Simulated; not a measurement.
# Bands of 1T-TiO₂ monolayer along high-symmetry lines

1T-TiO₂ monolayer, a = 2.977 Å in the plane. The bands below were computed with PBE (a plane-wave cutoff of 420 eV and 18 × 18 × 1 k-points). Zero is the top of the valence band.

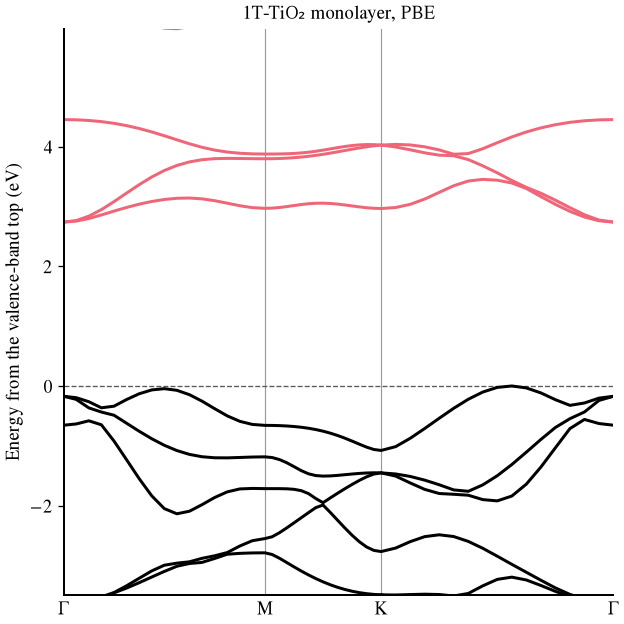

**Where on the path does the valence band peak?** Between Γ and K (about 44 % of the way from Γ).

**Where does the lowest empty state lie?** At Γ.

**Is the gap on this path direct, and how large is it?** Indirect, 2.74 eV; the smallest vertical gap is 2.91 eV.

Gaps from PBE tend to fall short of measured ones, often by a third or more.

Measured cost: 10 s on 2 threads of Arm Neoverse V1, shared host (SCF, bands and DOS, PBE-D3(BJ), TiO2, 3 atoms, k-mesh 18×18×1, cutoff 420 eV).
